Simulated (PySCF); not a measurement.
## Electronic structure of C₂H₃Al₂BrCl₂ (SMILES C#[C][Al-]1([Br])[Cl+][AlH2-][Cl+]1) in real space

The calculation's input:

```
{"job": {"kind": "uv", "xc": "wB97X-D", "basis": "def2-SVPD", "nstates": 8, "ntriplets": 3}, "charge": 0, "multiplicity": 1}
C      2.811505    -0.601952    -1.047026
C      1.903177    -0.399761    -0.273934
Al     0.512222    -0.088996     1.030116
Br     0.875384     0.130907     3.237119
Cl    -1.100915    -1.537072     0.573745
Al    -2.217580     0.047854    -0.426423
Cl    -0.753928     1.535117     0.209974
H      3.593193    -0.776047    -1.733280
H     -2.090296    -0.147402    -1.948773
H     -3.523879     0.283481     0.355955
```

Command:

```sh
OMP_NUM_THREADS=1 python probes_run.py task.json out
```

Geometry: GFN2-xTB.

All numbers below come from PySCF 2.14.0, wB97X-D/def2-SVPD, SCF density, gas phase.

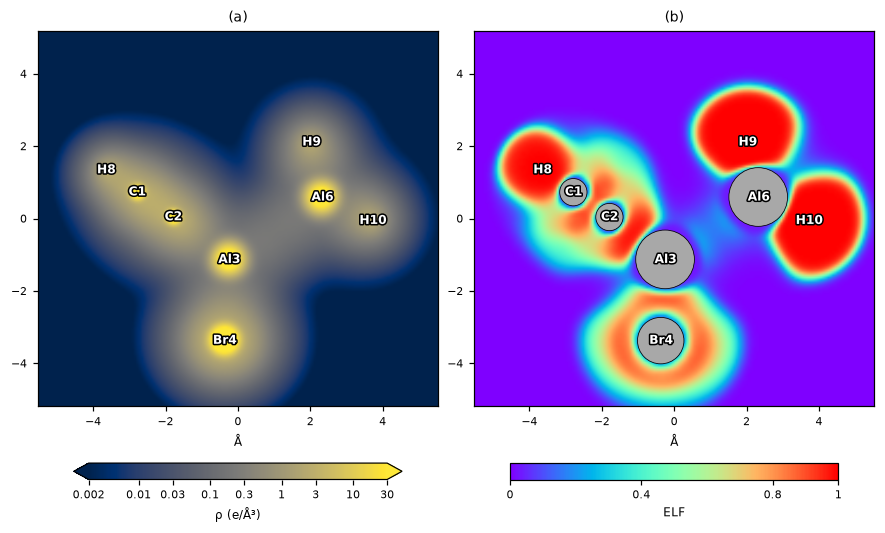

Figure 1. (a) electron density; (b) ELF on the plane of atoms C2, Al3 and Br4. Grey discs cover the atomic cores in the ELF map.

**What do the fields say about this system?**

- The section cuts through C, Al, Br and H sites.
- C–C (1.21 Å): the density is about 2.7 e/Å³ at the midpoint; the ELF peaks at about 0.85 between the atoms (a short, multiple covalent bond).
- C–Al (1.93 Å): ρ at the midpoint is about 0.72 e/Å³; the ELF peaks at about 0.95 between the atoms; a polar covalent bond.
- Al–Br (2.25 Å): the density is about 0.67 e/Å³ at the midpoint; the ELF peaks at about 0.85 in the valence shell of Br, 1.1 Å from its nucleus, and is about 0.85 at the midpoint.
- C–H (1.05 Å): ρ is about 2.1 e/Å³ halfway; the ELF climbs to about 1 towards the hydrogen, as it does in any bond to H: a covalent bond by its length.
- Al–H (1.54 Å): ρ is about 0.59 e/Å³ halfway; the ELF climbs to about 1 towards the hydrogen.
- The ELF also peaks beside Br4, away from the bonds: lone-pair regions.

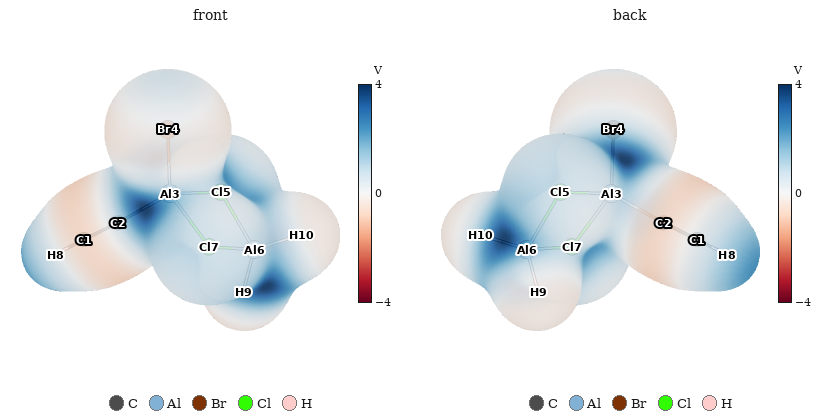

Figure 2. The molecular electrostatic potential painted on the density surface at 0.004 e/bohr³, seen from the front and from behind; red is negative and blue positive.

**Describe the electrostatic potential map.**

The most negative region (about −0.8 V) lies over C1 and C2, the most positive (about +3.9 V) over Al3 and Al6. Br4 shows a σ-hole: about +0.6 V at the tip opposite its bond, against about −0.2 V on its flanks.

**How polar is the molecule by this calculation?**

Its dipole moment is 1.10 D.

The TDDFT wB97X-D/def2-SVPD run behind this (10 atoms in its input) took 1.7 min (wall time) on one thread of Arm Neoverse N1, with a peak memory of 0.92 GiB. The host was shared with other jobs.
